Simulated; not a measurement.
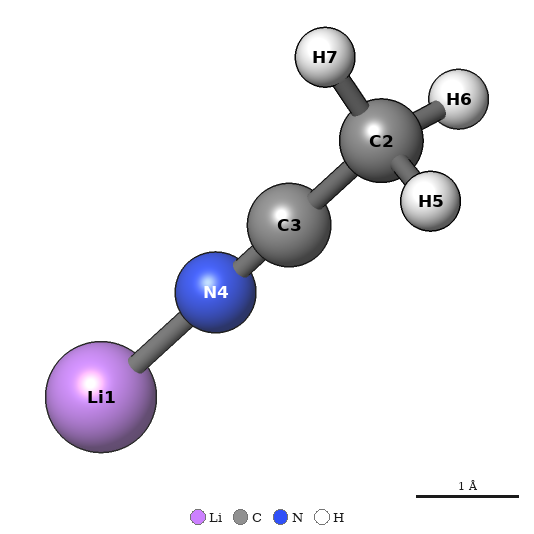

The picture comes from a calculation with the program.

The view is orthographic, and the bar gives the scale. The species has charge +1 and is a spin singlet. Geometry: a pair of rigid molecules at a changed separation.

Give an XYZ file in the frame of the picture: x to the right, y up, z towards the viewer, origin at the mean of the atomic positions.

```xyz
7
C2H3LiN
Li  -2.10  -1.92  -1.73
C    0.66   0.60   0.54
C   -0.25  -0.23  -0.21
N   -0.97  -0.89  -0.80
H    1.14   0.01   1.32
H    1.42   1.01  -0.13
H    0.10   1.42   1.01
```

Time and hardware: the PBE-D4/def2-TZVPPD run behind this (7 atoms in its input) took 1.8 s (wall time) on 2 threads of Arm Neoverse V2. The host was shared, so the time is rough. The program was a development build.
